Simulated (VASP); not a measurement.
# 2H-WSe2 monolayer and its bilayer, part 3 of 9

Aim: relax 2H-WSe2 monolayer, place its levels against the vacuum, then find how two sheets stack and bind.

VASP 6.6.1, plane waves and PAW; the level of theory is named at each step.

So far. Step 2 (Relaxing the monolayer): The run ended after 3 ionic steps, 0.009 eV below its first step, once forces and stress met EDIFFG = -0.015. Step 3 (A second relaxation): The start already met the threshold, so nothing moved.

### 4. Vacuum level and density of states

Level of this step: r2SCAN with rVV10, no spin polarisation; plane waves and PAW (W, Se) (VASP).

A static run writes the electrostatic potential without exchange and correlation (LVHAR), which is flat in the vacuum and gives the level to count from. The dipole correction cancels the field that unlike faces would set up across the vacuum.

INCAR

```
SYSTEM = WSe2
PREC = Normal
ENCUT = 350
EDIFF = 1E-06
NELM = 120
ISMEAR = 0
SIGMA = 0.03
LREAL = .FALSE.
ALGO = Normal
METAGGA = R2SCAN
LUSE_VDW = .TRUE.
IVDW_NL = 2
BPARAM = 11.95
CPARAM = 0.0093
LASPH = .TRUE.
NBANDS = 15
LORBIT = 11
LWAVE = .FALSE.
LCHARG = .TRUE.
IDIPOL = 3
LDIPOL = .TRUE.
DIPOL = 0.5 0.5 0.5
LVHAR = .TRUE.
LVACPOTAV = .TRUE.
NEDOS = 1500
LELF = .TRUE.
```

POSCAR

```
WSe2
1.0
    3.2949711325      0.0000000000      0.0000000000
   -1.6474855662      2.8535287055      0.0000000000
    0.0000000000      0.0000000000     22.0000000000
W Se
1 2
Direct
    0.3333333333      0.6666666667      0.5000000000
    0.6666666667      0.3333333333      0.4243580650
    0.6666666667      0.3333333333      0.5756419350
```

KPOINTS

```
Automatic mesh
0
Gamma
12 12 1
0 0 0
```

KPOINTS_OPT

```
Line mode
14
Line-mode
Reciprocal
  0.00000000   0.00000000   0.00000000 GAMMA
  0.50000000   0.00000000   0.00000000 M

  0.50000000   0.00000000   0.00000000 M
  0.33333333   0.33333333   0.00000000 K

  0.33333333   0.33333333   0.00000000 K
  0.00000000   0.00000000   0.00000000 GAMMA
```

PAW data sets: W and Se (PBE family, release 64).

Launch:

```bash
> mpirun -np 4 vasp_std
```

Output:

```text
[banner, memory and clock lines left out]
running    4 mpi-ranks, on    1 nodes
 distrk:  each k-point on    4 cores,    1 groups
 distr:  one band on    1 cores,    4 groups

 POSCAR found type information on POSCAR W Se
 POSCAR found :  2 types and       3 ions
 [... a notice as in an earlier step ...]

 [... a notice as in an earlier step ...]

 LDA part: xc-table for (None), standard interpolation
|                                                                             |
|           W    W    AA    RRRRR   N    N  II  N    N   GGGG   !!!           |
|           W    W   A  A   R    R  NN   N  II  NN   N  G    G  !!!           |
|           W    W  A    A  R    R  N N  N  II  N N  N  G       !!!           |
|           W WW W  AAAAAA  RRRRR   N  N N  II  N  N N  G  GGG   !            |
|           WW  WW  A    A  R   R   N   NN  II  N   NN  G    G                |
|           W    W  A    A  R    R  N    N  II  N    N   GGGG   !!!           |
|                                                                             |
|     The number of bands has been changed from the values supplied in        |
|     The orbitals not found in the WAVECAR file will be initialized with     |
|     random numbers, which is usually adequate. For correlated               |
|     calculations, however, you should redo the groundstate calculation.     |
|     I found NBANDS = 15. Now, NBANDS = 16.                                  |
|                                                                             |

 POSCAR, INCAR and KPOINTS ok, starting setup
 FFT: planning ... GRIDC
 FFT: planning ... GRID_SOFT
 FFT: planning ... GRID
 WAVECAR not read
 entering main loop
       N       E                     dE             d eps       ncg     rms          rms(c)
Total rVV10 correction in eV:      0.5452599    25.4157834
DAV:   1     0.454344313112E+02    0.45434E+02   -0.49832E+03   608   0.605E+02
DAV:   2    -0.730092856220E+02   -0.11844E+03   -0.11043E+03   952   0.147E+02
DAV:   3    -0.837692165228E+02   -0.10760E+02   -0.10682E+02   856   0.537E+01
DAV:   4    -0.839198016967E+02   -0.15059E+00   -0.15045E+00   720   0.785E+00
DAV:   5    -0.839224147177E+02   -0.26130E-02   -0.26123E-02   840   0.917E-01    0.209E+01
Total rVV10 correction in eV:      0.5451936    25.4163371
DAV:   6    -0.814434394369E+02    0.24790E+01   -0.28907E+00   872   0.117E+01    0.896E+00
Total rVV10 correction in eV:      0.5390781    25.4188474
DAV:   7    -0.813948724016E+02    0.48567E-01   -0.13425E+00   800   0.926E+00    0.621E+00
Total rVV10 correction in eV:      0.5408677    25.4189050
DAV:   8    -0.812835912530E+02    0.11128E+00   -0.22770E-01   800   0.407E+00    0.655E-01
Total rVV10 correction in eV:      0.5430427    25.4184678
DAV:   9    -0.812902205592E+02   -0.66293E-02   -0.29794E-02   704   0.120E+00    0.718E-01
Total rVV10 correction in eV:      0.5451626    25.4183094
DAV:  10    -0.812922490921E+02   -0.20285E-02   -0.57086E-03   744   0.457E-01    0.166E-01
Total rVV10 correction in eV:      0.5455545    25.4181315
DAV:  11    -0.812926257754E+02   -0.37668E-03   -0.31652E-04   848   0.129E-01    0.193E-01
Total rVV10 correction in eV:      0.5471097    25.4174982
DAV:  12    -0.812938123623E+02   -0.11866E-02   -0.91229E-04   664   0.186E-01    0.692E-02
Total rVV10 correction in eV:      0.5469393    25.4174678
DAV:  13    -0.812937317040E+02    0.80658E-04   -0.65119E-05   632   0.564E-02    0.258E-02
Total rVV10 correction in eV:      0.5480239    25.4166297
DAV:  14    -0.812945640161E+02   -0.83231E-03   -0.37104E-04   616   0.103E-01    0.340E-02
Total rVV10 correction in eV:      0.5483526    25.4163815
DAV:  15    -0.812947119928E+02   -0.14798E-03   -0.34919E-05   712   0.364E-02    0.302E-02
Total rVV10 correction in eV:      0.5486500    25.4159984
DAV:  16    -0.812949510982E+02   -0.23911E-03   -0.12620E-04   624   0.613E-02    0.846E-03
Total rVV10 correction in eV:      0.5486642    25.4159319
DAV:  17    -0.812950047417E+02   -0.53644E-04   -0.11211E-05   736   0.176E-02    0.359E-03
Total rVV10 correction in eV:      0.5486876    25.4158145
DAV:  18    -0.812950787094E+02   -0.73968E-04   -0.26301E-05   696   0.248E-02    0.312E-03
Total rVV10 correction in eV:      0.5486863    25.4157913
DAV:  19    -0.812950903990E+02   -0.11690E-04   -0.20122E-06   704   0.568E-03    0.239E-03
Total rVV10 correction in eV:      0.5486829    25.4157823
DAV:  20    -0.812950959746E+02   -0.55756E-05   -0.41714E-07   616   0.472E-03    0.853E-04
Total rVV10 correction in eV:      0.5486816    25.4157829
DAV:  21    -0.812950958552E+02    0.11940E-06   -0.20325E-07   584   0.379E-03
|                                                                             |
|           W    W    AA    RRRRR   N    N  II  N    N   GGGG   !!!           |
|           W    W   A  A   R    R  NN   N  II  NN   N  G    G  !!!           |
|           W    W  A    A  R    R  N N  N  II  N N  N  G       !!!           |
|           W WW W  AAAAAA  RRRRR   N  N N  II  N  N N  G  GGG   !            |
|           WW  WW  A    A  R   R   N   NN  II  N   NN  G    G                |
|           W    W  A    A  R    R  N    N  II  N    N   GGGG   !!!           |
|                                                                             |
|     Did not find any points to average over, which means that no vacuum     |
|     field-free region was found. Please increase the size of  your cell     |
|     in the dimension of the dipole correction to obtain accurate            |
|     workfunction values.                                                    |
|                                                                             |

Total rVV10 correction in eV:      0.5486799    25.4157854
Total rVV10 correction in eV:      0.5486815    25.4157833
   1 F= -.81295096E+02 E0= -.81295096E+02  d E =-.271809E-12
 Start KPOINTS_OPT (optional k-point list driver)
k-point batch [1-19\42]
       N       E                     dE             ncg
DAV:   1    -0.305332831540E+03   -0.63940E+04      608
DAV:   2    -0.247614851256E+04   -0.21708E+04      992
DAV:   3    -0.267230210522E+04   -0.19615E+03      864
DAV:   4    -0.267500910519E+04   -0.27070E+01      688
DAV:   5    -0.267505949930E+04   -0.50394E-01      832
DAV:   6    -0.267506113920E+04   -0.16399E-02      768
DAV:   7    -0.267506121626E+04   -0.77059E-04      912
DAV:   8    -0.267506121929E+04   -0.30257E-05      672
DAV:   9    -0.267506121939E+04   -0.10027E-06      584
[...]
k-point batch [39-42\42]
       N       E                     dE             ncg
DAV:   1     0.674915419740E+04   -0.19085E+03      128
DAV:   2     0.636788464967E+04   -0.38127E+03      184
DAV:   3     0.632129551335E+04   -0.46589E+02      192
DAV:   4     0.632051882868E+04   -0.77668E+00      128
DAV:   5     0.632049651368E+04   -0.22315E-01      192
DAV:   6     0.632049611938E+04   -0.39430E-03      144
DAV:   7     0.632049609712E+04   -0.22251E-04      208
DAV:   8     0.632049609676E+04   -0.36764E-06      128
```

Elapsed: 50 s, on 4 MPI ranks of AMD EPYC 9R45, shared host; peak memory 0.66 GiB; 3.2 min of CPU time.

Parts of OUTCAR (step 4):

```text
The static configuration has the point symmetry D_3h.

 Found     19 irreducible k-points:

   k-points           NKPTS =     19   k-points in BZ     NKDIM =     19   number of bands    NBANDS=     16

   NELECT =      18.0000    total number of electrons

 E-fermi :  -2.2383

 k-point     2 :       0.0833   -0.0000    0.0000
  band No.  band energies     occupation
    ...
      5      -4.9120      2.00000
      6      -4.7868      2.00000
      7      -3.8915      2.00000
      8      -3.6471      2.00000
      9      -2.7287      2.00000
     10       0.5413      0.00000
     11       0.5686      0.00000
     12       0.8187      0.00000
     13       0.9680      0.00000
     14       2.8019      0.00000
    ...

 k-point     3 :       0.1667   -0.0000    0.0000
  band No.  band energies     occupation
    ...
      5      -5.4757      2.00000
      6      -4.4977      2.00000
      7      -4.3197      2.00000
      8      -3.7626      2.00000
      9      -2.9232      2.00000
     10      -0.0446      0.00000
     11       0.4089      0.00000
     12       0.4977      0.00000
     13       1.3885      0.00000
     14       3.2466      0.00000
    ...

  Total        0.0184702      0.0184702     -0.0305497      0.0000000      0.0000000     -0.0000000
  in kB        0.1430628      0.1430628     -0.2366253      0.0000000      0.0000000     -0.0000000
  external PRESSURE =       0.0165001 kB  Pullay stress =       0.0000000 kB

 POSITION                                       TOTAL-FORCE (eV/Angst)
 -----------------------------------------------------------------------------------
     -0.00000      1.90235     11.00000         0.000000      0.000000      0.000000
      1.64749      0.95118      9.33588         0.000000      0.000000     -0.010519
      1.64749      0.95118     12.66412        -0.000000     -0.000000      0.010519
 -----------------------------------------------------------------------------------
    total drift:                               -0.000000      0.000000      0.000000

  FREE ENERGIE OF THE ION-ELECTRON SYSTEM (eV)
  ---------------------------------------------------
  free  energy   TOTEN  =       -81.2950958552 eV

  energy  without entropy=      -81.2950958552  energy(sigma->0) =      -81.29509586

 vacuum level on the upper side and lower side of the slab         2.980         2.980

[... 11 parts as in an earlier step ...]

[... 3 further parts left out ...]
```

This step gave:

```yaml
fermi_energy: -2.238 eV
least_gap_on_mesh_and_path: 1.708 eV
least_direct_gap_on_mesh_and_path: 1.708 eV
vacuum_levels: 2.98, 2.98 eV
ionisation_potentials_of_the_upper_and_lower_face: 5.354, 5.354 eV
electron_affinities_of_the_upper_and_lower_face: 3.646, 3.646 eV
```

The electronic bands at the labelled points (eV, zero at the valence-band top; v1 is the highest filled band, c1 the lowest empty one):

```
point     v4     v3     v2     v1    c1    c2    c3    c4
    Γ  -2.27  -1.33  -1.33  -0.32  3.16  3.16  3.33  3.33
    M  -3.18  -2.25  -1.03  -1.02  2.54  2.93  4.09  4.67
    K  -3.93  -3.46  -2.47   0.00  1.71  3.06  3.75  5.30
    Γ  -2.27  -1.33  -1.33  -0.32  3.16  3.16  3.33  3.33
```

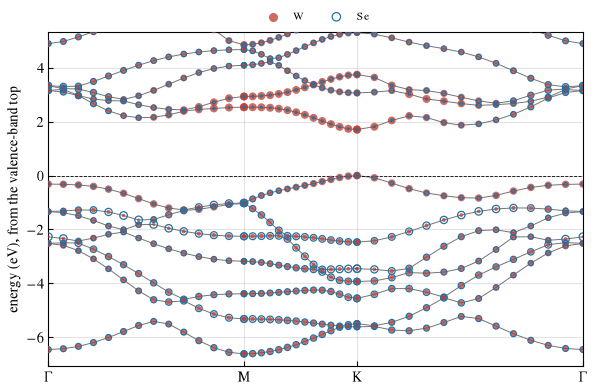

Electronic bands along the path; dots are coloured as in the legend, and their area grows with the weight.

Zero at the Fermi level. Table of planar average of the electrostatic potential by height:

```csv
height (Å),planar average of the electrostatic potential (eV)
0,5.22
2,5.22
4,5.22
6,5.22
8,4.24
10,-6.58
12,-6.58
14,4.24
16,5.22
18,5.22
20,5.22
```

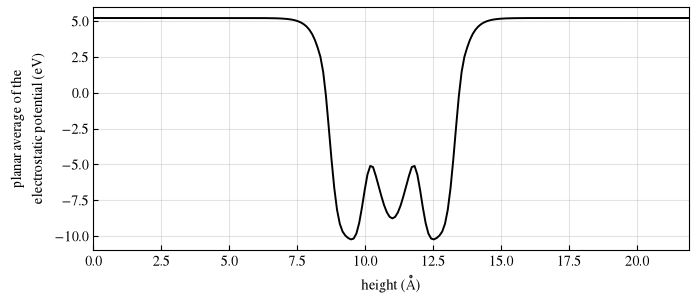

Planar average of the electrostatic potential against height.

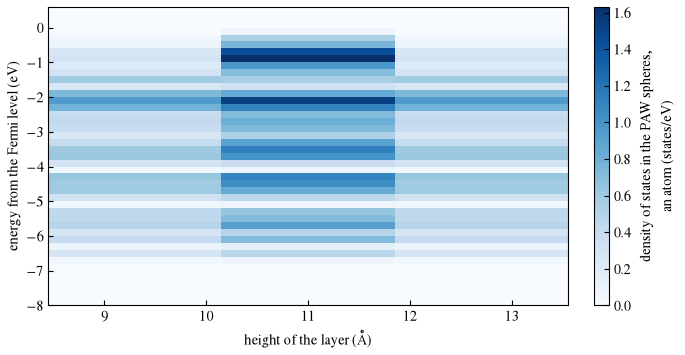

Density of states in the PAW spheres, an atom over height of the layer and energy from the Fermi level.

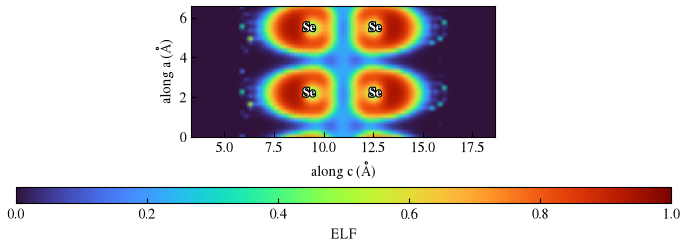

ELF in the ca plane at fractional y = 0.333, with atoms of Se within 0.2 Å of it. It is the smooth field of the valence electrons, not physical close to the nuclei. The far vacuum is left out of the map.

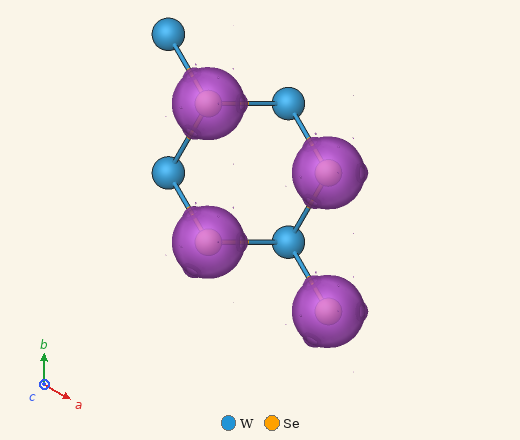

Surface of ELF = 0.85. 2×2×1 cells are drawn.

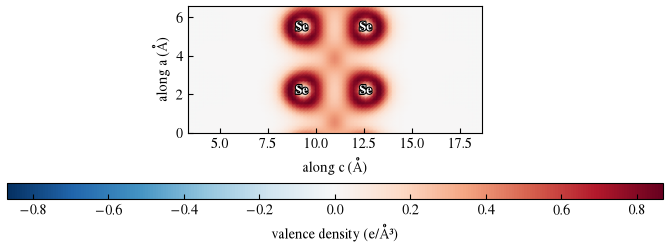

Valence density in the ca plane at fractional y = 0.333, with atoms of Se within 0.2 Å of it. It is the smooth field of the valence electrons, not physical close to the nuclei. The far vacuum is left out of the map.

The map of layer states is cut here 0.5 eV above the Fermi level, so it leaves out the states above that.

The vacuum level lies 5.35 eV above the highest filled level at the upper face; both faces agree, as the slab has next to no dipole.

The program found no field-free point at its default tolerance, but its printed level agrees with the flat part of the planar average.

[end of part 3 of 9]

[Lines on the potential files, build, host, timing and source positions are cut from VASP's logs without a mark.]

[Logs are printed without paths, hosts, clocks, repeated set-up lines and the standing remarks that a program may print on its own settings, such as how far it seeks lower states.]

[Hosts, paths, dates, database ids (printed as entryN), source tags and the programs' standing remarks are cut or masked in the printed files.]

[Runs that stopped without an error message from VASP are left out.]

[In band tables of VASP the shares of atoms and orbitals are scaled to a sum of 1 inside the atoms' spheres.]
